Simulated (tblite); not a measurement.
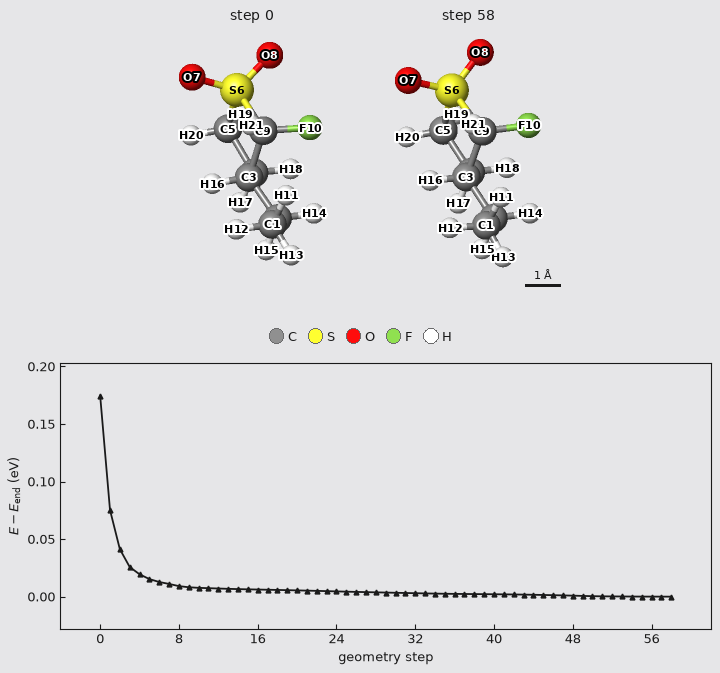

First and last geometry of a relaxation of C$_{6}$H$_{11}$FO$_{2}$S, with the history of the run. Style: ball-and-stick. Shown from a free direction.

Level of theory: GFN2-xTB geometry optimisation, gas phase in tblite. 

What do the curves and the structures tell?

Answer. It converged. After 58 geometry steps the energy has fallen by 0.175 eV. The largest move after the best rigid fit is that of an H atom, 0.19 Å. By element the largest moves are H 0.19 Å, O 0.18 Å, F 0.17 Å, C 0.09 Å, S 0.03 Å. Among the contacts that change: C–S 1.794 → 1.858 Å, C–S 1.779 → 1.833 Å, C–C 1.535 → 1.514 Å, O–S 1.449 → 1.431 Å. Among the angles between lasting bonds that change: C–C–H 112.8° → 116.1°, O–S–O 121.1° → 117.9°, S–C–F 112.2° → 109.1°. Cost: 0.6 s on 1 thread of Intel(R) Xeon(R) Platinum 8488C, on a shared host.
